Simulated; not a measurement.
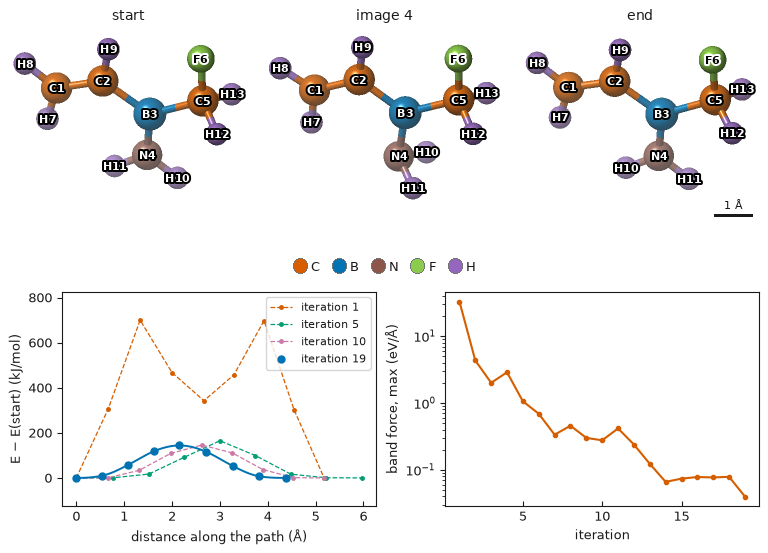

A nudged-elastic-band calculation for C$_{3}$H$_{7}$BFN. Images are numbered from 0 (start) to 8 (end). The plot follows the band through its iterations. The picture is a ball-and-stick view, seen from a free direction.

All numbers below come from an electronic-structure code, RKS PBE0/STO-3G. Set-up: 7 movable images; climbing image; force threshold 0.05 eV/Å; iteration limit 60; starting path through a guess of the saddle point.

Question: Judge this run.

Answer: The result is final at these settings. The band converged in 19 iterations. The largest component of the band force went from 33 to 0.04 eV/Å. The climbing image converged on the top of the path. Its vibrational analysis gives one imaginary mode (615i cm⁻¹), as a transition state must have. The first iteration put the highest image at 699.7 kJ/mol. The barrier is about 144.0 kJ/mol in both directions, with image 4 at the top; the ends have the same energy.

Limits of the set-up: STO-3G is a minimal basis, so the numbers are rough.

The run took 5.2 min on 1 thread of Arm Neoverse V2 (shared host), peak memory 0.1 GiB.
